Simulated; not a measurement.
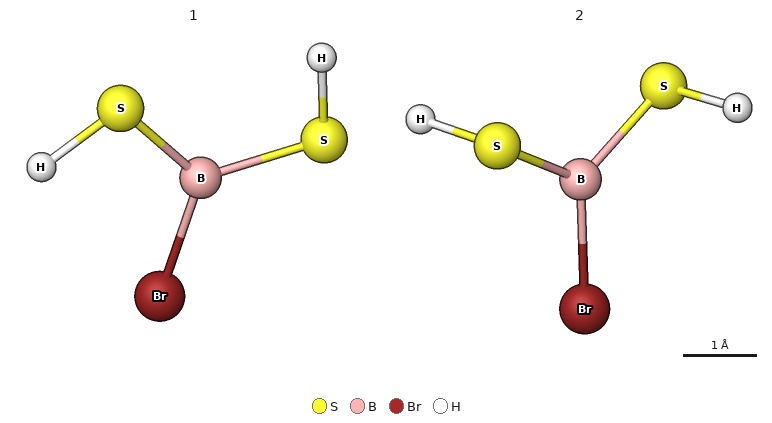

Two geometries of BH2S2Br (coarse preliminary run), drawn at one scale. One is the start of a relaxation, the other its converged end. Style: ball-and-stick. Shown at a tilt.

Level of theory: RKS PBE-D4/def2-SVP. Set-up: force threshold 0.03 eV/Å; at most 200 steps.

**Which of the two is the end point?**

Structure 1 is the relaxed one. The start comes from a force field. The energy falls by 29.7 kcal/mol in 12 accepted moves (13 points after the start). The largest force component goes from 1.4 to 0.011 eV/Å. The line search rejected the trial step at point 11 of the run, counted from 0. The atom that moves furthest after the best rigid fit is an S atom (1.01 Å). Largest moves by element: S 1.01 Å, H 0.81 Å, Br 0.61 Å, B 0.14 Å. Among the contacts that change: H–S 1.430 → 1.362 Å, B–S 1.851 → 1.806 Å, B–S 1.824 → 1.809 Å, B–Br 1.938 → 1.932 Å. Bond angles that change, for instance: B–S–H 92.9° → 96.9°, B–S–H 94.0° → 96.7°, S–B–S 118.8° → 121.5°. Among other motions, groups turn about B–S by about 90°, B–S by about 90°. The run took roughly 40 core-seconds on a shared host.
